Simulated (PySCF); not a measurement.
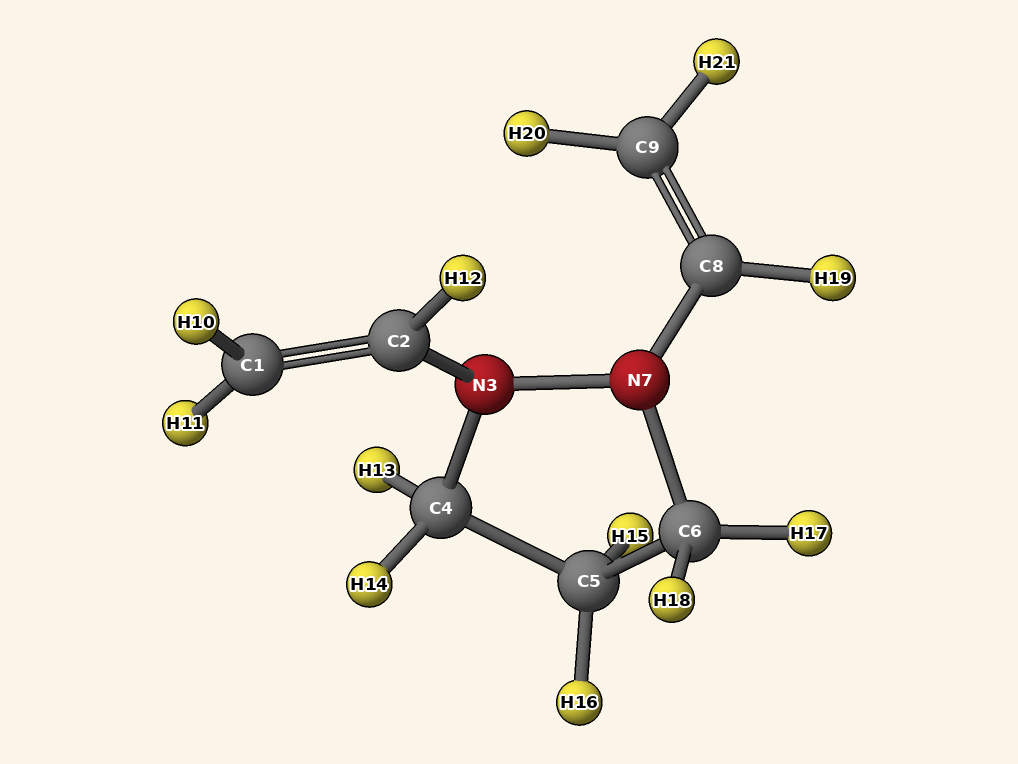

The questions are on Mulliken charges. The geometry was computed by an optimisation with PBE0-D3(BJ)/def2-SVP. No frequency run is at hand to confirm it as a minimum. Method: PBE0/pcSseg-1 in cyclohexane (IEF-PCM) (PySCF 2.14.0).

> Which atom carries the highest charge (most positive or least negative)?

H13, H15, H16 (0.14 e).

> And the lowest?

N3 (−0.48 e).

Give the Mulliken charges atom by atom.

```
atom  value (e)
  C1      −0.31
  C2       0.11
  N3      −0.48
  C4       0.03
  C5      −0.28
  C6      −0.01
  N7      −0.38
  C8       0.02
  C9      −0.24
 H10       0.12
 H11       0.12
 H12       0.11
 H13       0.14
 H14       0.12
 H15       0.14
 H16       0.14
 H17       0.13
 H18       0.13
 H19       0.11
 H20       0.13
 H21       0.12
```

Mulliken values depend strongly on the basis set and can even reverse the polarity of a bond.

Run time: the PBE0/pcSseg-1 NMR shielding run behind this (21 atoms in its input) took 31 s of wall time on one thread of Intel Xeon 6975P-C, with a peak memory of 1.2 GiB. The host was shared, so the time is rough.
